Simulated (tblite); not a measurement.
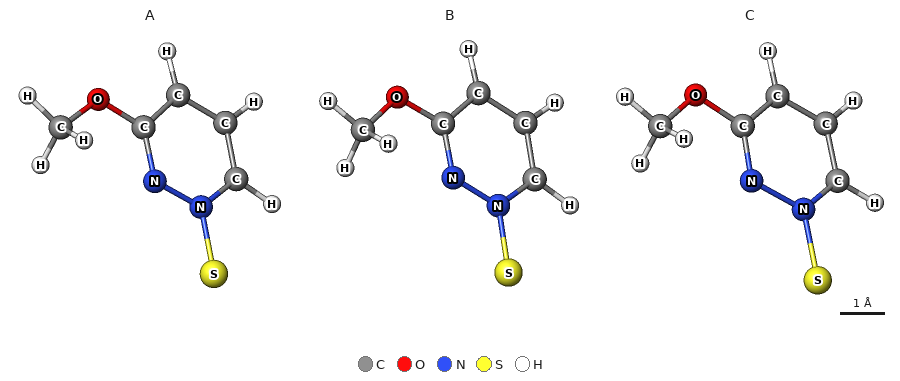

3 geometries from one relaxation of C$_{5}$H$_{6}$N$_{2}$OS, in shuffled order. Style: ball-and-stick. Shown at a tilt.

All numbers below come from GFN2-xTB geometry optimisation, gas phase in tblite. 

Question: Order the frames from highest to lowest energy.

Answer: C, A, B. They are steps 0, 7, 29, at +0.751 eV, +0.042 eV relative to the last. Over 29 geometry steps the energy falls by 0.751 eV. The largest move after the best rigid fit is that of the S atom, 0.29 Å. Largest moves by element: S 0.29 Å, H 0.17 Å, N 0.16 Å, C 0.11 Å, O 0.06 Å. Near-neighbour distances that change, for instance: N–N 1.505 → 1.327 Å, N–S 1.730 → 1.635 Å, C–O 1.390 → 1.330 Å, C–N 1.341 → 1.318 Å. Bond angles that change, for instance: C–N–N 115.1° → 120.2°, O–C–C 115.1° → 118.8°, C–C–H 120.6° → 123.9°.
